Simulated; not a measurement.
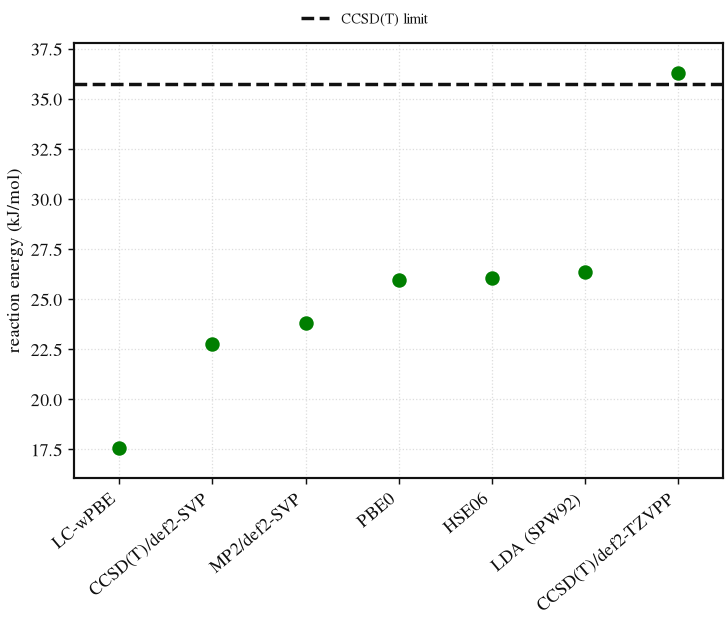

Electronic reaction energy of ZrCl₄ ([Cl][Zr]([Cl])([Cl])[Cl]) + SiNH₃BrF (N[SiH](F)Br) → ZrCl₃F ([F][Zr]([Cl])([Cl])[Cl]) + SiNH₃BrCl (N[SiH](Cl)Br) (SMILES in brackets) at several levels (functionals in def2-TZVPP unless a basis is named), isolated molecules at PBE0-D4 triple-zeta geometries, minima by their frequencies, no zero-point or thermal terms. The line is frozen-core CCSD(T) at the basis limit (MP2 extrapolated from triple and quadruple zeta, plus CCSD(T) less MP2 in a smaller set). The distance of CCSD(T)/def2-SVP, MP2/def2-SVP and CCSD(T)/def2-TZVPP to the limit includes basis error. Core potentials past Kr.

> Which level comes closest to the line (CCSD(T) limit), and which misses most?

Closest CCSD(T)/def2-TZVPP (36.3 kJ/mol), against 35.7 kJ/mol; farthest LC-wPBE (17.6 kJ/mol).

> Give the values.

```tsv
level	kJ/mol	less CCSD(T) limit
LC-wPBE	17.6	−18.1
CCSD(T)/def2-SVP	22.7	−13.0
MP2/def2-SVP	23.8	−11.9
PBE0	26.0	−9.7
HSE06	26.1	−9.6
LDA (SPW92)	26.4	−9.4
CCSD(T)/def2-TZVPP	36.3	0.6
CCSD(T) limit	35.7	0.0
```

Known limits of this run: no scalar relativity up to krypton; outer-core shells are correlated without core-valence functions, which makes the correlated values less sure.
